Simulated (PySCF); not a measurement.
**GaI: single-point calculation**

GaI, computed with RHF/sbkjc, mp2 (PySCF 2.14.0).

Some settings of this run were made unusual or wrong on purpose.

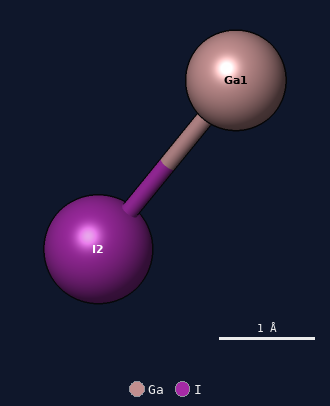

Figure 1. The structure as given in the input (ball-and-stick view, seen at an oblique angle; atoms are numbered from 1 in the order of the input). Sticks mark near contacts.

Input
```python
from pyscf import gto, scf, mp

mol = gto.M(
    atom='Ga 0 0 0; I 0 0 2.515',
    basis='sbkjc',
    ecp={'Ga': 'sbkjc', 'I': 'sbkjc'},
    charge=0,
    spin=0,
    verbose=4,
)
mf = scf.RHF(mol)
mf.conv_tol = 0.001
mf.kernel()
mp.MP2(mf, frozen=4).kernel()
mf.dip_moment()
print('orbital energies (hartree):', mf.mo_energy[..., max(0, mol.nelec[1]-3):mol.nelec[0]+3].round(4))
```

Launch command:
```bash
OMP_NUM_THREADS=1 python input.py
```

What the program printed
```
PySCF version 2.14.0

[INPUT] verbose = 4
[INPUT] num. atoms = 2
[INPUT] num. electrons = 28
[INPUT] charge = 0
[INPUT] spin (= nelec alpha-beta = 2S) = 0
[INPUT] symmetry False subgroup None
[INPUT] Mole.unit = angstrom
[INPUT] Symbol           X                Y                Z      unit          X                Y                Z       unit  Magmom
[INPUT]  1 Ga     0.000000000000   0.000000000000   0.000000000000 AA    0.000000000000   0.000000000000   0.000000000000 Bohr   0.0
[INPUT]  2 I      0.000000000000   0.000000000000   2.515000000000 AA    0.000000000000   0.000000000000   4.752661203281 Bohr   0.0

nuclear repulsion = 30.9300397635149
number of shells = 15
number of NR pGTOs = 82
number of NR cGTOs = 39
basis = sbkjc
ecp = {'Ga': 'sbkjc', 'I': 'sbkjc'}

******** <class 'pyscf.scf.hf.RHF'> ********
method = RHF
initial guess = minao
damping factor = 0
level_shift factor = 0
DIIS = <class 'pyscf.scf.diis.CDIIS'>
diis_start_cycle = 1
diis_space = 8
diis_damp = 0
SCF conv_tol = 0.001
SCF conv_tol_grad = None
SCF max_cycles = 50
direct_scf = True
direct_scf_tol = 1e-13
Set gradient conv threshold to 0.0316228
Initial guess from minao.
init E= -259.03689014713

WARN: HOMO 0.306121688485439 == LUMO 0.30612168848544

cycle= 1 E= -230.469517538764  delta_E= 28.6  |g|= 15.3  |ddm|= 18.5
  HOMO = -2.0480225289097  LUMO = -1.99531105235483  gap/eV = 1.43435
cycle= 2 E= -225.113231869996  delta_E= 5.36  |g|=   14  |ddm|= 21.7
  HOMO = -0.29902240582522  LUMO = -0.0917559995524133  gap/eV = 5.64001
cycle= 3 E= -267.545386631826  delta_E= -42.4  |g|= 2.26  |ddm|= 12.1
  HOMO = -0.219870386805267  LUMO = -0.0567340586459874  gap/eV = 4.43917
cycle= 4 E= -264.505322244454  delta_E= 3.04  |g|= 2.67  |ddm|= 5.02
  HOMO = -0.308481056985421  LUMO = -0.0447800690933309  gap/eV = 7.17567
cycle= 5 E= -268.339656370876  delta_E= -3.83  |g|= 0.926  |ddm|=  3.2
  HOMO = -0.360756294507881  LUMO = 0.0307450110674805  gap/eV = 10.65329
cycle= 6 E= -268.431408327435  delta_E= -0.0918  |g|= 0.137  |ddm|= 0.924
  HOMO = -0.324243268282891  LUMO = 0.0330275327704965  gap/eV = 9.72183
cycle= 7 E= -268.436376325617  delta_E= -0.00497  |g|= 0.0191  |ddm|= 0.205
  HOMO = -0.327903030194387  LUMO = 0.0314826576980459  gap/eV = 9.77938
cycle= 8 E= -268.436628885718  delta_E= -0.000253  |g|= 0.00398  |ddm|= 0.0487
  HOMO = -0.327384369273165  LUMO = 0.0315175855910985  gap/eV = 9.76622
Extra cycle  E= -268.436640225907  delta_E= -1.13e-05  |g|= 0.00233  |ddm|= 0.0109
converged SCF energy = -268.436640225907

******** <class 'pyscf.mp.mp2.RMP2'> ********
nocc = 10, nmo = 35
frozen orbitals 4
E(RMP2) = -268.696159404073  E_corr = -0.259519178165442
E(SCS-RMP2) = -268.675900396475  E_corr = -0.239260170567304
E_corr(same-spin) = -0.0832648191129537
E_corr(oppo-spin) = -0.176254359052488
Dipole moment(X, Y, Z, Debye): -0.00000,  0.00000, -3.19760
orbital energies (hartree): [-0.3674 -0.3674 -0.3274  0.0315  0.0315  0.1153]
```

Outcome

- outcome: converged
- SCF energy: −268.436640 hartree
- dipole moment: 3.20 D
- hardware: 1 CPU thread, shared host
- wall time: 0.84 s

Diagnosis

Some settings of this run were drawn to be unusual or wrong. It converged; results that depend on the unusual settings are not reference values.

Hardware: one thread of Arm Neoverse V1. The machine was shared with other jobs.
